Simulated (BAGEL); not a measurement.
**SiH2ClO (SMILES O[SiH]Cl): UHF/3-21G (density fitting with qzvpp-jkfit)**

Aim: the electronic atomisation energy of SiH2ClO at UHF/3-21G (density fitting with qzvpp-jkfit), from 5 runs. 

The results are computed with BAGEL 1.2.2.

19 further runs of the same task are left out: 2 that didn't finish, 17 set aside as unsound or not needed.

## Step 1: The structure to begin with

SiH2ClO has 5 atoms, charge 0, and is taken as a doublet. SMILES: `O[SiH]Cl`. Geometry: relaxed at PBE0-D4/def2-TZVP. This is one conformer, not always the lowest.

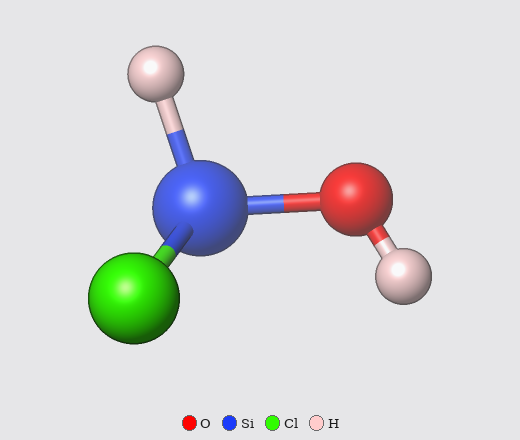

The structure, seen from a chosen angle (oxygen red, silicon blue, chlorine green, hydrogen pink).

## Step 2: A single-point energy at UHF/3-21G (density fitting with qzvpp-jkfit)

Contents of calc.json:

```json
{ "bagel": [

{
  "title": "molecule",
  "basis": "3-21g",
  "df_basis": "qzvpp-jkfit",
  "angstrom": true,
  "geometry": [
    { "atom": "O", "xyz": [   -0.806100,   -0.432000,   -0.746500 ] },
    { "atom": "Si", "xyz": [   -0.092300,    0.479800,    0.414000 ] },
    { "atom": "Cl", "xyz": [    1.606600,   -0.440800,    1.143600 ] },
    { "atom": "H", "xyz": [   -1.024100,   -1.343200,   -0.540000 ] },
    { "atom": "H", "xyz": [    0.316000,    1.736300,   -0.271100 ] }
  ]
},
{ "title": "uhf", "nopen": 1 },
{ "title": "print", "file": "orbitals.molden", "orbitals": true }

]}
```

Command:

```
$ BAGEL_NUM_THREADS=1 BAGEL calc.json > calc.out
```

Standard output:

```text
* using 1 threads per process

  ===============================================================
  ===============================================================

  *** Geometry ***

  { "atom" : "O", "xyz" : [     -1.523308,     -0.816362,     -1.410681 ] },
  { "atom" : "Si", "xyz" : [     -0.174422,      0.906691,      0.782347 ] },
  { "atom" : "Cl", "xyz" : [      3.036034,     -0.832991,      2.161091 ] },
  { "atom" : "H", "xyz" : [     -1.935269,     -2.538280,     -1.020452 ] },
  { "atom" : "H", "xyz" : [      0.597153,      3.281131,     -0.512305 ] },

  Number of auxiliary basis functions:      369

  Since a DF basis is specified, we compute 2- and 3-index integrals:
    o Being stored without compression. Storage requirement is 0.004 GB

  Number of basis functions:       39
  Number of electrons      :       41

    * METHOD: MOLECULE                             0.08

  *** Open-shell HF ***

  === Nuclear Repulsion ===
   141.0093849227

      * DIIS with orbital gradients will be used.

  === UHF iteration (3-21g) ===
      0       -820.22167887          0.05708906           0.04
      1       -820.30461162          0.03555901           0.04
      2       -820.32718217          0.02285923           0.04
[... 14 lines of this table left out ...]
     17       -820.34045871          0.00000001           0.05
    * SCF iteration converged.

    * S^2 (UHF) is 0.7532

    * Permanent dipole moment:
           (    0.971008,     0.006108,    -0.182228) a.u.

    * METHOD: UHF                                  0.78

    * METHOD: PRINT                                0.00

  ===============================================================
```

It took 1.9 s on 1 thread of Intel Xeon Platinum 8488C (Sapphire Rapids), shared host; peak memory 0.08 GiB.

## Step 3: The Cl atom at the same level

Contents of calc.json:

```json
{ "bagel": [

{
  "title": "molecule",
  "basis": "3-21g",
  "df_basis": "qzvpp-jkfit",
  "angstrom": "true",
  "geometry": [
    { "atom": "Cl", "xyz": [    0.000000,    0.000000,    0.000000 ] }
  ]
},
{ "title": "uhf", "nopen": 1 },
{ "title": "print", "file": "orbitals.molden", "orbitals": "true" }

]}
```

Run the same way, it converges to -457.27650 Eh (log not shown).

## Step 4: The H atom at the same level

Contents of hf.json:

```json
{ "bagel" : [

{
  "title" : "molecule",
  "basis" : "3-21g",
  "df_basis" : "qzvpp-jkfit",
  "angstrom" : true,
  "geometry" : [
    { "atom" : "H", "xyz" : [    0.000000,    0.000000,    0.000000 ] }
  ]
},
{ "title" : "uhf", "nopen" : 1 },
{ "title" : "print", "file" : "orbitals.molden", "orbitals" : true }

]}
```

Run the same way, it converges to -0.49620 Eh (log not shown).

## Step 5: The O atom at the same level

Contents of hf.json:

```json
{ "bagel" : [

{
  "title" : "molecule",
  "basis" : "3-21g",
  "df_basis" : "qzvpp-jkfit",
  "angstrom" : "true",
  "geometry" : [
    { "atom" : "O", "xyz" : [    0.000000,    0.000000,    0.000000 ] }
  ]
},
{
  "title" : "uhf",
  "nopen" : 2
},
{
  "title" : "print",
  "file" : "orbitals.molden",
  "orbitals" : "true"
}

]}
```

Run the same way, it converges to -74.39351 Eh (log not shown).

## Step 6: The Si atom

Contents of input.json:

```json
{ "bagel": [

{
  "title": "molecule",
  "basis": "3-21g",
  "df_basis": "qzvpp-jkfit",
  "angstrom": true,
  "geometry": [
    { "atom": "Si", "xyz": [    0.000000,    0.000000,    0.000000 ] }
  ]
},
{
  "title": "uhf",
  "nopen": 2
},
{
  "title": "print",
  "file": "orbitals.molden",
  "orbitals": true
}

]}
```

Run the same way, it converges to -287.34439 Eh (log not shown).

## Step 7: What came out

Level: UHF/3-21G (density fitting with qzvpp-jkfit).

| quantity | value |
| --- | --- |
| molecule: total energy | -820.34046 Eh |
| molecule: dipole moment | 2.51 D |
| molecule: ⟨S²⟩ | 0.753 |
| Cl atom: total energy | -457.27650 Eh |
| Cl atom: dipole moment | 0.00 D |
| Cl atom: ⟨S²⟩ | 0.750 |
| H atom: total energy | -0.49620 Eh |
| H atom: dipole moment | 0.00 D |
| H atom: ⟨S²⟩ | 0.750 |
| O atom: total energy | -74.39351 Eh |
| O atom: dipole moment | 0.00 D |
| O atom: ⟨S²⟩ | 2.001 |
| Si atom: total energy | -287.34439 Eh |
| Si atom: dipole moment | 0.00 D |
| Si atom: ⟨S²⟩ | 2.000 |
| electronic atomisation energy | 9.079 eV |

What this shows: Taking the molecule apart into free atoms costs 9.08 eV (209 kcal/mol), before zero-point energy and without spin-orbit coupling. Hartree–Fock lacks the correlation of the bonding pairs, which as a rule makes this value much too low; in minimal bases other errors can mask that. The basis has no polarisation functions, which makes bonds too weak.
